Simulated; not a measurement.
# K3Pb: a trial structure relaxed, part 3 of 3

Where does K3Pb go from the start given, A15 type (Pm-3n, No. 223)?

DFT r2SCAN, scalar-relativistic, plane waves, PAW. The steps go on from the part before.

### Step 4. Second relaxation

Contents of input.yaml:

```yaml
crystal:
  lattice:
    - [7.0919240511, 0.0, 0.0]
    - [0.0, 7.0919240511, 0.0]
    - [0.0, 0.0, 7.0919240511]
  atoms:
    - { symbol: K, position: [0.0, 0.5, 0.25] }
    - { symbol: K, position: [0.0, 0.5, 0.75] }
    - { symbol: K, position: [0.25, 0.0, 0.5] }
    - { symbol: K, position: [0.75, 0.0, 0.5] }
    - { symbol: K, position: [0.5, 0.75, 0.0] }
    - { symbol: K, position: [0.5, 0.25, 0.0] }
    - { symbol: Pb, position: [0.0, 0.0, 0.0] }
    - { symbol: Pb, position: [0.5, 0.5, 0.5] }
basis:
  ecutwfc: 500
kpoints:
  mp_grid: { grid: [6, 6, 6] }
hamiltonian:
  xc: r2scan
scf:
  occupations: { method: gaussian, width: 0.1 }
output:
  forces: true
  stress: true
  eigenvalues: true
  write_density: true
  write_potential: true
  elf: true
  volumetric_format: npy
relax:
  adjacent_minimum: "off"
  f_tol: 0.01
  max_steps: 80
  cell: { stress_tol: 0.05 }
```

The run is started by

```bash
$ dft run input.yaml --threads 1 --pin off --max-ram 2560MiB --backend cpu --events-out ev --progress --plain --runs-dir out
```

Output, shortened:

```text
Warning: RAYON_NUM_THREADS=1 ignored (pool sized by the plan → 1); use --threads N
[...]
Pseudopotentials: kind: paw
Pseudopotential: K, paw, valence charge 9, recommended cutoff 500 eV (meta_gga), K.paw
Pseudopotential: Pb, paw, valence charge 14, recommended cutoff 500 eV (meta_gga), Pb.paw
Functional definition: r2SCAN
[...]
Crystal: 8 atoms, lattice volume = 356.691 Å³
[...]
  cell:  # Å, volume = 356.6911 Å³
    - [7.0919240511, 0.0, 0.0]
    - [0.0, 7.0919240511, 0.0]
    - [0.0, 0.0, 7.0919240511]
  atoms:
    - { symbol: K, position: [0.0, 0.5, 0.25] }
    - { symbol: K, position: [0.0, 0.5, 0.75] }
    - { symbol: K, position: [0.25, 0.0, 0.5] }
    - { symbol: K, position: [0.75, 0.0, 0.5] }
    - { symbol: K, position: [0.5, 0.75, 0.0] }
    - { symbol: K, position: [0.5, 0.25, 0.0] }
    - { symbol: Pb, position: [0.0, 0.0, 0.0] }
    - { symbol: Pb, position: [0.5, 0.5, 0.5] }
```

Wall time 54 s (1 thread of Intel Xeon 6975P-C (Granite Rapids), shared host); peak memory 1.4 GiB.

Relaxation path:

| step | E - E(step 1) (eV/cell) | largest force component (eV/Å) | pressure (GPa) | volume (Å³) |
| --- | --- | --- | --- | --- |
| 1 | 0.0000 | 0.0000 | -0.04 | 356.69 |
| 2 | 0.0000 | 0.0000 | -0.04 | 356.69 |

Step 1 is the start. Step 2 repeats the geometry before it on a plane-wave basis chosen anew for that cell, so its energy need not be comparable with the rows above.

|  | before | after | change |
| --- | --- | --- | --- |
| a (Å) | 7.092 | 7.092 | 0.0 % |
| b (Å) | 7.092 | 7.092 | 0.0 % |
| c (Å) | 7.092 | 7.092 | 0.0 % |
| volume (Å³/atom) | 44.59 | 44.59 | 0.0 % |
| shortest distance (Å) | 3.546 | 3.546 | 0.0 % |
| space group (0.01 Å) | Pm-3n | Pm-3n | same |

The run keeps the 48 symmetry operations of the start, so it could not have lowered the symmetry.

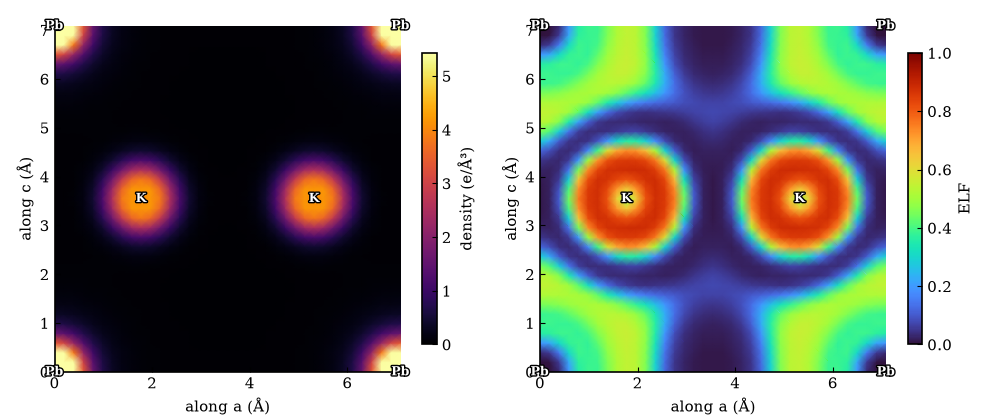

Density (left) and ELF (right) in a lattice plane of the grid's cell (edges 7.09 and 7.09 Å, at 0.000 of the third edge), which holds K and Pb. Only atoms in the plane are labelled; the density scale stops at 5.43 e/Å³. Both are smooth fields of the valence electrons: close to the nuclei they are not physical.

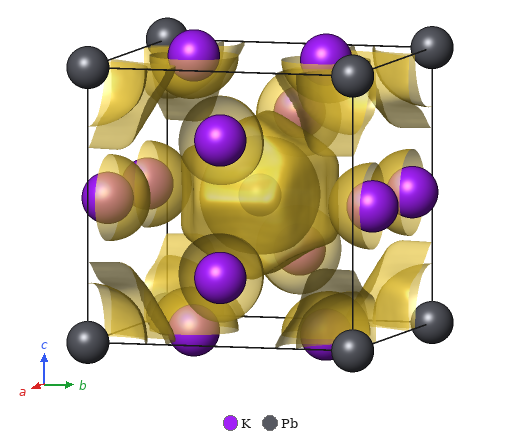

Surface of ELF = 0.50, drawn in one cell.

The highest ELF values outside the cores: 0.56 between the atoms, 1.9 Å from Pb.

### Step 5. Changing settings: xc pbe, scf.algorithm direct_min

Edit input.yaml of step 4 so:

```diff
@@ -19,17 +19,9 @@
 hamiltonian:
-  xc: r2scan
+  xc: pbe
 scf:
   occupations: { method: gaussian, width: 0.1 }
+  algorithm: direct_min
 output:
   forces: true
+  eigenvalues: true
   stress: true
-  eigenvalues: true
-  write_density: true
-  write_potential: true
-  elf: true
-  volumetric_format: npy
-relax:
-  adjacent_minimum: "off"
-  f_tol: 0.01
-  max_steps: 80
-  cell: { stress_tol: 0.05 }
```

The run is started by

```bash
$ dft run input.yaml --threads 1 --pin off --max-ram 2560MiB --backend cpu --events-out ev --progress --plain --runs-dir out
```

Output, shortened:

```text
Warning: RAYON_NUM_THREADS=1 ignored (pool sized by the plan → 1); use --threads N
[...]
[... 1 set-up line as earlier in the session ...]
Pseudopotential: K, paw, valence charge 9, recommended cutoff 420 eV (normal), K.paw
Pseudopotential: Pb, paw, valence charge 14, recommended cutoff 420 eV (normal), Pb.paw
Functional definition: PBE
[...]
Crystal: 8 atoms, lattice volume = 356.691 Å³
[...]
  atom   5  K     -0.00000000    -0.00000000     0.00000000
  atom   6  K      0.00000000     0.00000000     0.00000000
  atom   7  Pb     0.00000000    -0.00000000     0.00000000
  atom   8  Pb     0.00000000     0.00000000     0.00000000
[...]
--- Stress (GPa, compression-positive) ---
        0.426362       0.000000       0.000000
        0.000000       0.426362       0.000000
        0.000000       0.000000       0.426362
  P = ⅓ Tr σ = 0.4264 GPa (4.264 kbar)
--- Band table (eV; the first three rows and the last of 20) ---
[...]
```

It took 42 s on 1 thread of Intel Xeon 6975P-C (Granite Rapids), shared host; peak memory 1.2 GiB.

| run | ending | energy change | pressure (GPa) | gap (eV) | force (eV/Å) | cycles | time |
| --- | --- | --- | --- | --- | --- | --- | --- |
| step 4 | converged | - | 0.0 | 0.00 | 0.00 | - | 54 s |
| variant | converged | not comparable | 0.4 | 0.00 | 0.00 | 5 | 42 s |

After a change of functional the difference of the totals has no physical meaning; the pressure goes from 0.0 to 0.4 GPa.

### Step 6. Results

What follows sums up all 3 parts. Changes of volume or cell count from the first structure of part 1.

Formation energies count from the elements, computed with the same settings in runs not shown here.

```
                          quantity                                                                      value
                              cell  a = 7.092 Å, b = 7.092 Å, c = 7.092 Å, α = 90.00°, β = 90.00°, γ = 90.00°
                       space group                                                            Pm-3n (No. 223)
                            volume                                                              44.59 Å³/atom
                   gap on the mesh                                                               none (metal)
formation energy from the elements                                                             -0.105 eV/atom
```

In words: The space group stayed Pm-3n, and from the first guess the volume went from 36.48 to 44.59 Å³/atom. With -0.11 eV/atom it lies under the elements, which doesn't yet make it stable against other compounds of them. Spin-orbit coupling is left out for Pb.
